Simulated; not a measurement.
GeH$_{4}$ and related structures: several calculations on one system

Part 1: Relaxation

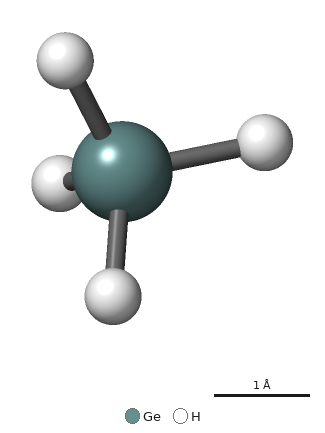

This is the input geometry for a relaxation of GeH4. A ball-and-stick model, seen from a free direction.



Level of theory: RKS PBE0-D4/def2-TZVP.

The input:
```yaml
crystal:
  periodic: [false, false, false]
  atoms:
    - {symbol: Ge, position_ang: [-0.456715, 2.064020, -1.029773]}
    - {symbol: H, position_ang: [-1.872587, 1.537889, -0.767479]}
    - {symbol: H, position_ang: [0.221564, 1.298286, -2.171576]}
    - {symbol: H, position_ang: [-0.577601, 3.542299, -1.466825]}
    - {symbol: H, position_ang: [0.393593, 2.029077, 0.246641]}
basis:
  gaussian: {orbitals: def2-TZVP}
hamiltonian: {xc: pbe0, dispersion: d4}
relax: {f_tol: 0.005, max_steps: 200}
```

Command:
```bash
dft run in.yaml --threads 8 --pin off --events-out ev --progress --plain --max-ram 19148MiB
```

Q: Where does the relaxation end?

A: The energy falls by 0.010 eV in 2 geometry steps. The largest force component goes from 0.46 to 0.0044 eV/Å. Ge1 moves most after the best rigid fit: 0.032 Å. Largest moves by element: Ge 0.032 Å, H 0.024 Å. Near-neighbour distances that change, for instance: Ge1–H4 1.546 → 1.534 Å. Among the angles between lasting bonds that change: H4–Ge1–H5 107.5° → 109.5°.

Step by step:

```csv
step,"E − E(0), eV","largest force component, eV/Å"
0,0.0000,0.4624
1,-0.0088,0.0820
2,-0.0098,0.0044
```

Final geometry:

```xyz
5

Ge   -0.4584    2.0945   -1.0378
H    -1.8559    1.5234   -0.7652
H     0.2159    1.2849   -2.1529
H    -0.5806    3.5607   -1.4723
H     0.3871    2.0080    0.2393
```

Part 2: Relaxation

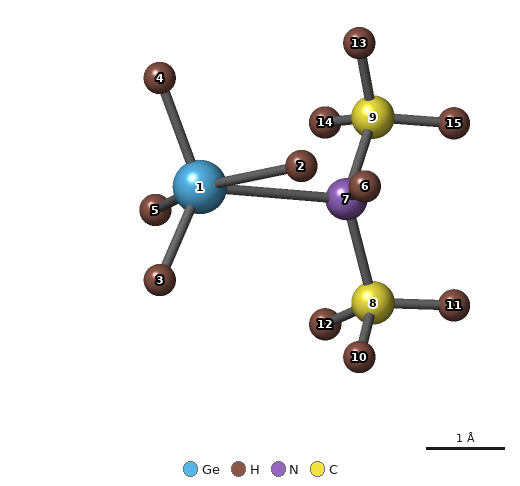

C2H11GeN (started from a transition state, displaced along its imaginary mode), before the relaxation. A ball-and-stick model, seen from a free direction.

The calculation used RKS PBE0-D4/def2-TZVP.

The input:
```yaml
crystal:
  periodic: [false, false, false]
  atoms:
    - {symbol: Ge, position_ang: [-0.235013, 1.506321, -0.797508]}
    - {symbol: H, position_ang: [-1.401143, 0.330588, -1.759187]}
    - {symbol: H, position_ang: [0.533268, 1.759445, -2.095683]}
    - {symbol: H, position_ang: [-1.451386, 2.345441, -0.406050]}
    - {symbol: H, position_ang: [0.856330, 1.950865, 0.330001]}
    - {symbol: H, position_ang: [-0.722530, -0.571579, -0.652318]}
    - {symbol: N, position_ang: [-0.132121, -0.403665, -0.015622]}
    - {symbol: C, position_ang: [1.160787, -1.062654, -0.208658]}
    - {symbol: C, position_ang: [-0.662882, -0.524357, 1.343472]}
    - {symbol: H, position_ang: [1.412283, -1.025906, -1.266844]}
    - {symbol: H, position_ang: [1.101764, -2.100752, 0.119344]}
    - {symbol: H, position_ang: [1.940619, -0.550266, 0.361376]}
    - {symbol: H, position_ang: [-1.671811, -0.116536, 1.357465]}
    - {symbol: H, position_ang: [-0.041934, 0.035474, 2.048187]}
    - {symbol: H, position_ang: [-0.686130, -1.572617, 1.641923]}
basis:
  gaussian: {orbitals: def2-TZVP}
hamiltonian: {xc: pbe0, dispersion: d4}
relax: {f_tol: 0.005, max_steps: 200}
```

Command:
```bash
dft run in.yaml --threads 8 --pin off --events-out ev --progress --plain --max-ram 19148MiB
```

Where does the relaxation end?

After 38 accepted moves (40 points after the start) the energy has fallen by 53.2 kcal/mol. The largest force component goes from 7.2 to 0.0042 eV/Å. The line search rejected the trial steps at points 8, 28 of the run, counted from 0. H4 moves most after the best rigid fit: 1.80 Å. Largest moves by element: H 1.80 Å, Ge 0.65 Å, N 0.44 Å, C 0.37 Å. Among the contacts that change: Ge1–H6 2.139 → 3.564 Å, Ge1–N7 2.066 → 3.081 Å, Ge1–C8 2.982 → 3.754 Å, Ge1–H2 1.915 → 1.533 Å. Bonds break, among them: Ge1–N7 (2.07 → 3.08 Å). Bond angles that change, for instance: H2–Ge1–H5 157.2° → 111.2°, H2–Ge1–H3 88.9° → 111.4°, H2–Ge1–H4 88.9° → 107.7°. The run took 91 s on 8 threads of Arm Neoverse V2, with other jobs on the host.

Step by step:

| step | E − E(0), kcal/mol | largest force component, eV/Å | note |
| --- | --- | --- | --- |
| 0 | 0.00 | 7.1708 |  |
| 1 | -20.33 | 0.9203 |  |
| 2 | -26.63 | 1.1415 |  |
| 3 | -34.91 | 0.7219 |  |
| 4 | -41.93 | 0.6964 |  |
| 5 | -47.28 | 0.3797 |  |
| 6 | -50.04 | 0.2748 |  |
| 7 | -50.87 | 0.1660 |  |
| 8 | -50.60 | 0.7055 | rejected |
| 9 | -51.01 | 0.0306 |  |
| 10 | -51.03 | 0.0715 |  |
| 12 | -51.07 | 0.0686 |  |
| 13 | -51.08 | 0.0537 |  |
| 15 | -51.10 | 0.0179 |  |
| 16 | -51.11 | 0.0247 |  |
| 18 | -51.14 | 0.0607 |  |
| 19 | -51.21 | 0.0215 |  |
| 21 | -51.39 | 0.2262 |  |
| 23 | -51.96 | 0.1627 |  |
| 24 | -52.33 | 0.2006 |  |
| 26 | -52.83 | 0.2826 |  |
| 27 | -53.05 | 0.0979 |  |
| 29 | -53.12 | 0.0250 |  |
| 31 | -53.17 | 0.0240 |  |
| 32 | -53.18 | 0.0164 |  |
| 34 | -53.18 | 0.0116 |  |
| 35 | -53.19 | 0.0153 |  |
| 37 | -53.19 | 0.0236 |  |
| 38 | -53.19 | 0.0197 |  |
| 40 | -53.19 | 0.0042 |  |

The structure at the end:

```xyz
15

Ge   -0.4631    2.0800   -0.9942
H    -1.8772    1.5554   -0.7194
H     0.1962    1.3280   -2.1560
H    -0.5843    3.5647   -1.4087
H     0.4049    2.0239    0.2696
H    -0.6495   -1.4635   -0.6640
N    -0.1392   -0.8369   -0.0559
C     1.2746   -1.1284   -0.1118
C    -0.6777   -0.8926    1.2835
H     1.6151   -1.1197   -1.1491
H     1.5481   -2.0972    0.3371
H     1.8257   -0.3494    0.4235
H    -1.7537   -0.7099    1.2594
H    -0.2220   -0.1035    1.8890
H    -0.4978   -1.8512    1.7970
```

After the run, drawn alike:

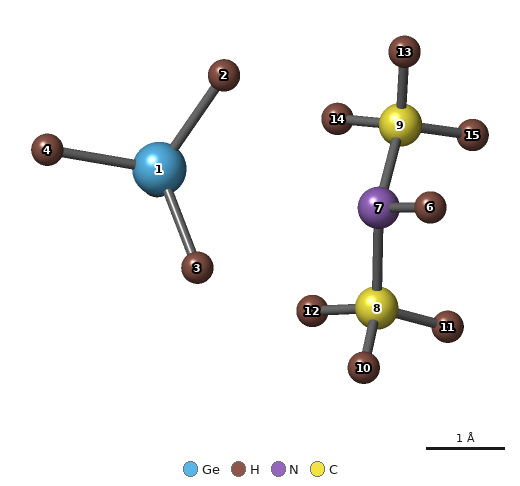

Part 3: Reaction

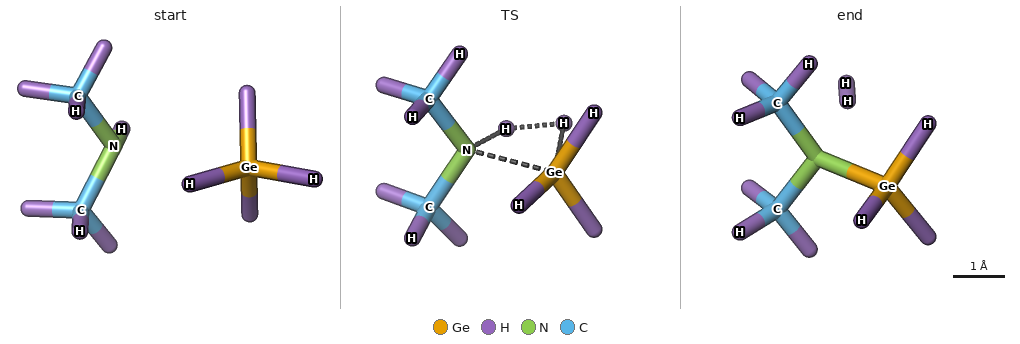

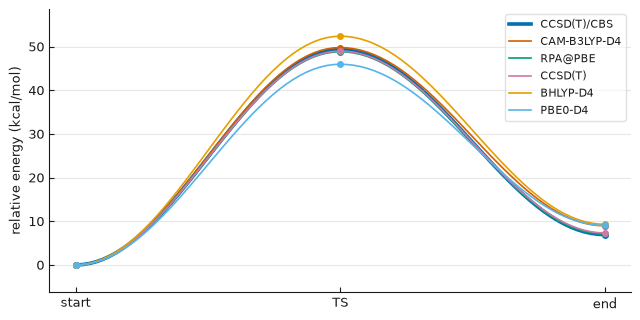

A reaction step of C2H11GeN, with its energy diagram. Style: stick. Shown at a tilt. Dashed sticks mark bonds that form or break.

Stationary points at PBE0-D4/def2-TZVP, single-point energies with CCSD(T)/CBS, CAM-B3LYP-D4, RPA@PBE, CCSD(T), BHLYP-D4, PBE0-D4 (def2-TZVPP where no basis is named). The energies are electronic, without zero-point or thermal terms, and both ends are the minima reached downhill from the saddle, with any fragments still in contact. CCSD(T)/CBS stands for a frozen-core estimate: MP2 correlation extrapolated from def2-TZVPP and def2-QZVPP, CCSD(T) minus MP2 from the smaller set.

What happens, and what does it cost?

Answer. Counted by bonded pieces, the start holds C₂H₇N + GeH₄ and the end holds C₂H₉GeN + H₂. From the start over the saddle to the end, bonds form: Ge–N (3.08 → 1.99 → 1.84 Å), H–H (3.26 → 1.17 → 0.75 Å). Bonds break: Ge–H (1.53 → 2.12 → 4.48 Å), H–N (1.01 → 1.19 → 2.51 Å). The saddle has one imaginary mode, 1275i cm⁻¹. With CCSD(T)/CBS the barrier is 49.3 kcal/mol from the start and 42.4 kcal/mol from the end, and the end lies 7.0 kcal/mol above the start.

```tsv
level	barrier from the start (kcal/mol)	barrier from the end (kcal/mol)	the end less the start (kcal/mol)
CCSD(T)/CBS	49.3	42.4	7.0
CAM-B3LYP-D4	49.8	40.8	9.0
RPA@PBE	48.8	41.8	7.0
CCSD(T)	49.0	41.6	7.3
BHLYP-D4	52.4	43.1	9.3
PBE0-D4	46.0	36.9	9.0
```

Against CCSD(T)/CBS, CCSD(T) comes closest on the barrier from the start (−0.4 kcal/mol) and PBE0-D4 misses most (−3.4 kcal/mol).

Limits of the set-up: the start holds two separate molecules, 2.7 Å apart at their closest, whose relative position is a soft coordinate.

Part 4: Path

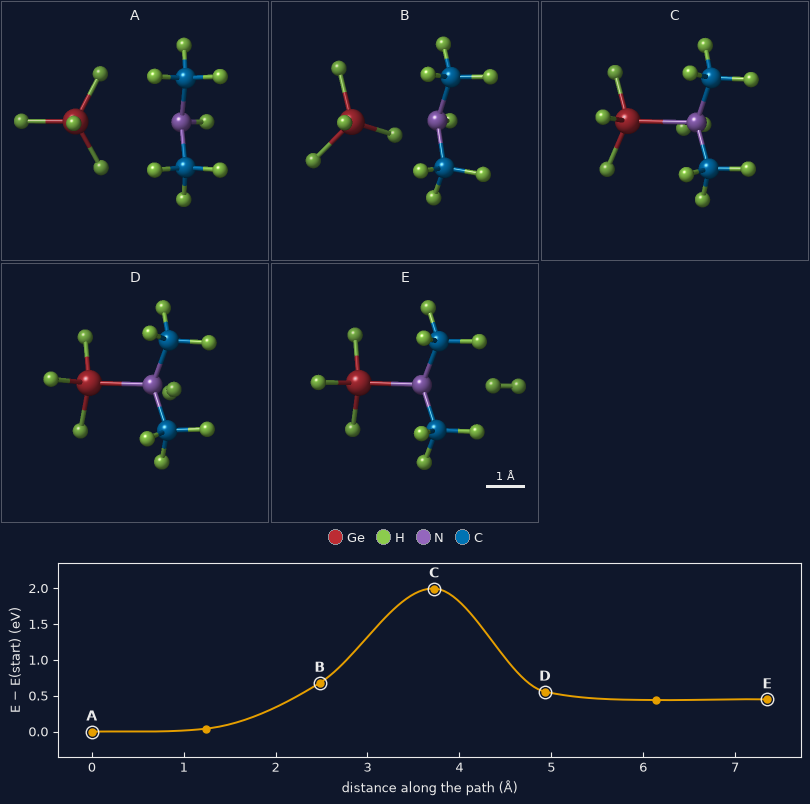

A nudged-elastic-band calculation for C₂H₁₁GeN, made up at the start of GeH₄ and C2H7N. Images are numbered from 0 (start) to 6 (end). Frames A to E are images 0, 2, 3, 4, 6. The picture is a ball-and-stick view, seen at a tilt.

All numbers below come from an electronic-structure code, RKS PBE0-D4/def2-SVP.

The input:
```yaml
crystal:
  periodic: [false, false, false]
  atoms:
    - {symbol: Ge, position_ang: [-0.456715, 2.064020, -1.029773]}
    - {symbol: H, position_ang: [-1.872587, 1.537889, -0.767479]}
    - {symbol: H, position_ang: [0.221564, 1.298286, -2.171576]}
    - {symbol: H, position_ang: [-0.577601, 3.542299, -1.466825]}
    - {symbol: H, position_ang: [0.393593, 2.029077, 0.246641]}
    - {symbol: H, position_ang: [-0.634683, -1.475146, -0.652358]}
    - {symbol: N, position_ang: [-0.135369, -0.838117, -0.046013]}
    - {symbol: C, position_ang: [1.280162, -1.124921, -0.078091]}
    - {symbol: C, position_ang: [-0.692317, -0.877144, 1.286323]}
    - {symbol: H, position_ang: [1.635138, -1.129456, -1.110475]}
    - {symbol: H, position_ang: [1.550901, -2.086193, 0.388265]}
    - {symbol: H, position_ang: [1.820854, -0.336365, 0.453852]}
    - {symbol: H, position_ang: [-1.768604, -0.698959, 1.244651]}
    - {symbol: H, position_ang: [-0.248117, -0.077804, 1.886996]}
    - {symbol: H, position_ang: [-0.516121, -1.827666, 1.815758]}
basis:
  gaussian: {orbitals: def2-SVP}
hamiltonian: {xc: pbe0, dispersion: d4}
neb:
  images: 5
  climbing: true
  max_iterations: 40
  initial_path: idpp
  final_atoms:
    - {symbol: Ge, position_ang: [0.318569, 1.816876, -0.255998]}
    - {symbol: H, position_ang: [-2.041766, -1.654730, -1.824316]}
    - {symbol: H, position_ang: [0.856904, 1.964329, -1.686973]}
    - {symbol: H, position_ang: [-1.033924, 2.522626, -0.077346]}
    - {symbol: H, position_ang: [1.343317, 2.418351, 0.739133]}
    - {symbol: H, position_ang: [-1.605561, -1.144853, -1.488856]}
    - {symbol: N, position_ang: [0.027813, 0.020341, 0.025573]}
    - {symbol: C, position_ang: [1.123398, -0.870247, -0.276474]}
    - {symbol: C, position_ang: [-0.660041, -0.343665, 1.241730]}
    - {symbol: H, position_ang: [1.598530, -0.587643, -1.219039]}
    - {symbol: H, position_ang: [0.749780, -1.895318, -0.390545]}
    - {symbol: H, position_ang: [1.901172, -0.889613, 0.505214]}
    - {symbol: H, position_ang: [-1.502977, 0.328116, 1.421214]}
    - {symbol: H, position_ang: [-0.012583, -0.324558, 2.134354]}
    - {symbol: H, position_ang: [-1.062531, -1.360212, 1.152232]}
```

Run as
```bash
dft run in.yaml --threads 8 --pin off --events-out ev --progress --plain --max-ram 19148MiB
```

Q: What happens along the path, and what is the barrier?

A: The energy climbs by 2.00 eV to image 3 and then falls by 1.55 eV, so the end point sits at +0.45 eV. Breaking: Ge–H (1.53 → 4.48 Å), H–N (1.01 → 2.51 Å). Forming: Ge–N (3.08 → 1.84 Å), H–H (3.26 → 0.75 Å). The band converged in 15 iterations. The largest component of the band force went from 4.3 to 0.041 eV/Å. The climbing image converged on the top of the path. The largest force component is 0.41 eV/Å at the start and 0.42 eV/Å at the end; unless such forces sit on atoms held in place, that end is no minimum, and the barrier measured from it can be far off.

Limits of the set-up: the start holds two separate molecules, 2.7 Å apart at their closest, whose relative position is a soft coordinate.
